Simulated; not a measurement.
GaH4NO2···HF

The calculation's input:

```
crystal:
  periodic: [false, false, false]
  atoms:
    - { symbol: Ga, position_ang: [0.0, 0.0, 0.0] }
    - { symbol: O, position_ang: [0.0, 0.0, 2.14] }
    - { symbol: H, position_ang: [-0.9095, -0.2814, 2.4771] }
    - { symbol: "N", position_ang: [1.6714, 0.0, -0.965] }
    - { symbol: H, position_ang: [2.138, -0.9179, -1.2168] }
    - { symbol: H, position_ang: [2.1227, 0.9179, -1.2432] }
    - { symbol: O, position_ang: [-1.5501, 0.0, -0.895] }
    - { symbol: H, position_ang: [-2.0598, -0.8467, -0.6865] }
    - { symbol: F, position_ang: [0.0896, 1.8959, 0.6306] }
    - { symbol: H, position_ang: [0.0595, 1.2585, 1.7126] }
basis:
  gaussian: { orbitals: def2-SVP }
hamiltonian:
  xc: pbe
relax:
  f_tol: 0.15
  max_steps: 25
  restrain:
    - { distance: [0, 8], at: 2.9, k: 30.0 }
    - { distance: [9, 1], at: 2.21, k: 30.0 }
    - { distance: [0, 1], at: 1.79, k: 30.0 }
    - { distance: [9, 8], at: 0.92, k: 30.0 }
output:
  orbitals: {}
```

Run with:

```sh
dft run input.yaml --threads 2 --pin off --max-ram 3072MiB --backend cpu --events-out ev --progress --plain --runs-dir out
```

The fields are those of the run's last geometry, not of the input's.

Not at a stationary point (largest force 0.7 eV/Å).

These are results of an electronic-structure code, RKS PBE/def2-SVP, not measurements.

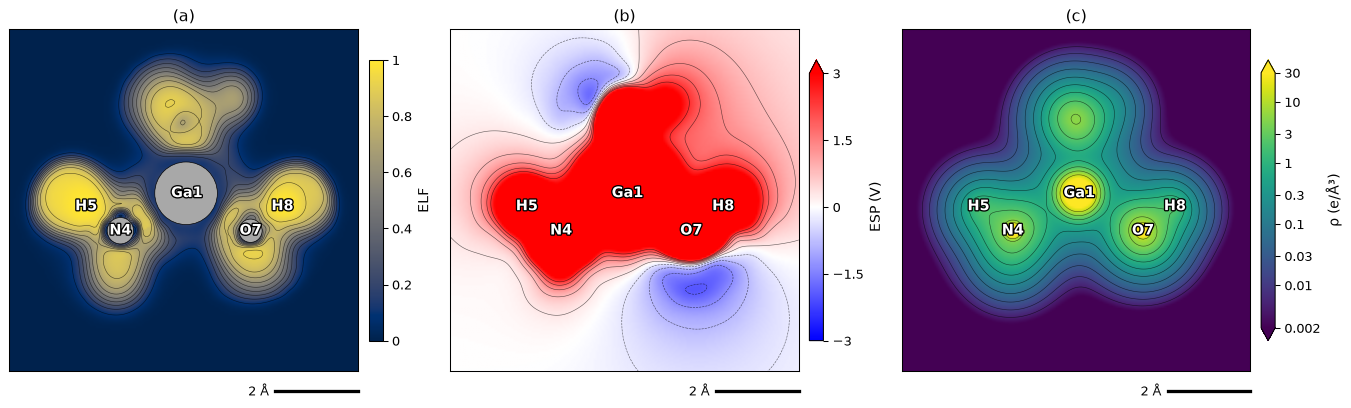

Figure 1. (a) ELF; (b) electrostatic potential; (c) total electron density on the plane of atoms N4, Ga1 and O7. Grey discs cover the atomic cores in the ELF map.

**What do the fields say about this system?**

The plane passes through Ga, N, H and O nuclei. Ga–O (1.80 Å): ρ is about 0.84 e/Å³ halfway; the ELF peaks at about 0.85 in the valence shell of O, 0.6 Å from its nucleus, and is about 0.25 at the midpoint. Ga–N (1.83 Å): ρ is about 0.91 e/Å³ halfway; the ELF peaks at about 0.85 in the valence shell of N, 0.6 Å from its nucleus, and is about 0.40 at the midpoint. O–H (0.97 Å): ρ is about 3.5 e/Å³ halfway; the ELF climbs to about 1 towards the hydrogen, as it does in any bond to H: an ordinary covalent bond to hydrogen. N–H (1.03 Å): the density is about 2.7 e/Å³ at the midpoint; the ELF climbs to about 1 towards the hydrogen (an ordinary covalent bond to hydrogen). The ELF also peaks beside O7 and O2, away from the bonds: lone-pair regions. Outside the dense part of the complex the potential is most negative (−2.0 V) near O7.

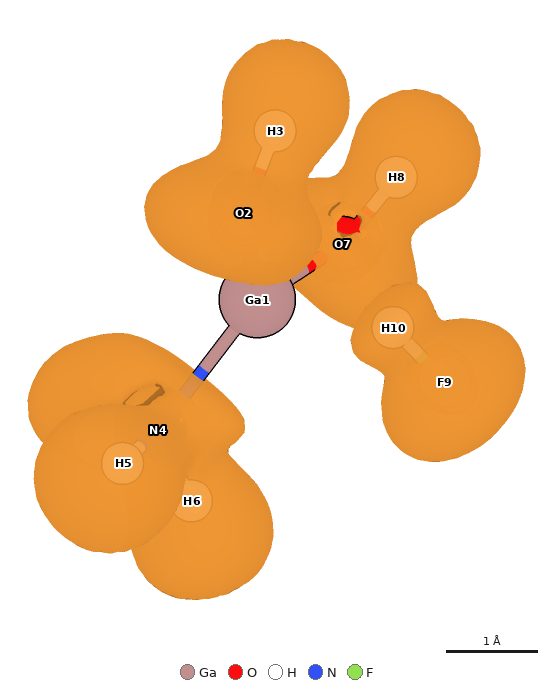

Figure 2. Isosurface of the electron localisation function at 0.75 (orange), seen at an oblique angle. Only the valence region is drawn (cores and ρ < 0.01 e/Å³ removed).

**Identify the bonds, lone pairs and shells in this picture.**

The ELF exceeds this value in one joined region spread over several atoms (F, H), in which their bonds and any lone pairs are merged, one joined region spread over several atoms (H, N), in which their bonds and any lone pairs are merged and two joined regions spread over several atoms (H, O), in which their bonds and any lone pairs are merged. Profiles from the grid: Ga1···F9 (2.89 Å): the ELF dips to about 0.05 between them.

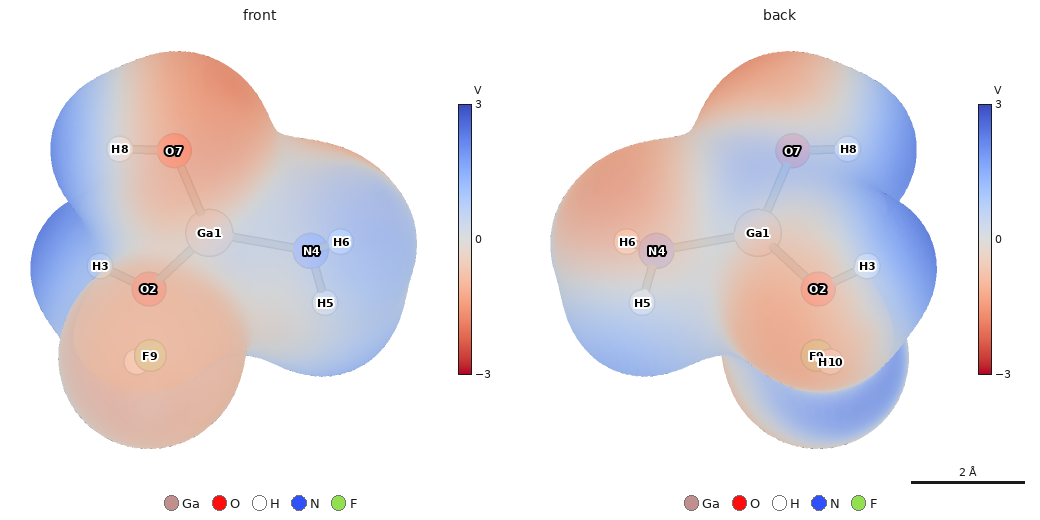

Figure 3. The electrostatic potential painted on the density surface at 0.001 e/bohr³, seen from the front and from behind; red is negative and blue positive.

**Which sites attract a positive test charge, and which a negative one?**

A positive charge is drawn to the negative regions and a negative charge to the positive ones. The most negative region (about −1.5 V, or −35 kcal/mol for a unit charge) lies over O7, the most positive (about +2.0 V, or +46 kcal/mol for a unit charge) over H3. O7 is a likely acceptor of a hydrogen bond.

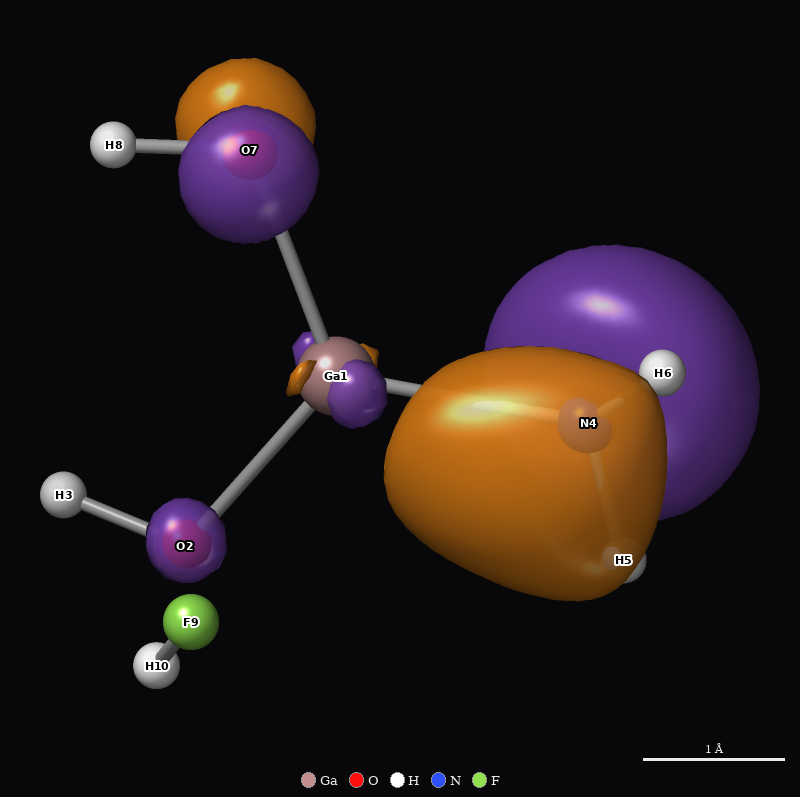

Figure 4. The HOMO at ±0.15 Å⁻³ᐟ² (orange and purple are the two phases), seen across its widest extent.

**Where does this orbital lie, and at what energy?**

By Hirshfeld shares it lies mainly on N4 (about 70 %), Ga1 (about 10 %) and O7 (about 5 %); largely a lone pair of N4. Its energy is −5.82 eV.

The PBE/def2-SVP relaxation behind this (10 atoms in its input) took 41 s (wall time) on 2 threads of Arm Neoverse V1, with a peak memory of 0.16 GiB. The host was shared, so the time is rough. The program was a development build.
